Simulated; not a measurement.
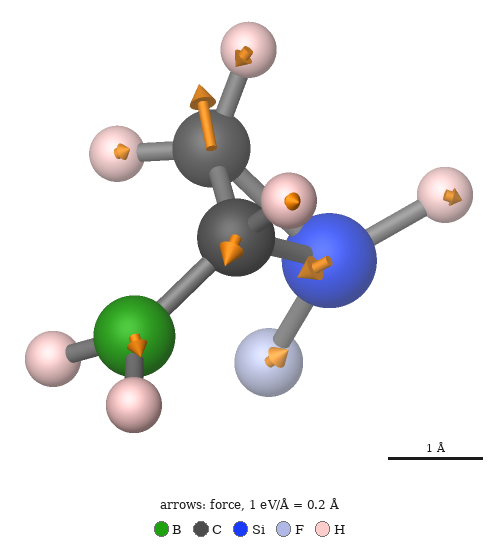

Starting geometry of C$_{2}$H$_{6}$BFSi (coarse preliminary run) with the computed forces as orange arrows. The picture is a ball-and-stick view, seen from a free direction.

The start comes from a force field.

Theory: RKS PBE-D4/def2-SVP. Set-up: force threshold 0.03 eV/Å; at most 200 steps.

Q: Is this structure relaxed? If not, where do the atoms go?

A: It isn't relaxed: the largest force vector, on a C atom, is 3.99 eV/Å. The final displacements have little in common with the starting forces (cosine between the two patterns 0.22). An H atom moves most after the best rigid fit: 0.69 Å. Largest moves by element: H 0.69 Å, C 0.25 Å, Si 0.23 Å, B 0.16 Å, F 0.07 Å. Some distances before and after: C–C 1.459 → 1.561 Å, F–Si 1.690 → 1.634 Å, C–H 1.146 → 1.103 Å, H–Si 1.450 → 1.486 Å. Among the angles between lasting bonds that change: C–Si–H 109.1° → 124.8°, B–C–Si 113.6° → 99.0°, F–Si–H 120.7° → 108.9°. Over 7 geometry steps the energy falls by 18.1 kcal/mol. The largest force component goes from 4 to 0.023 eV/Å. The run took 16 s on 4 threads of Arm Neoverse N1 (shared host).
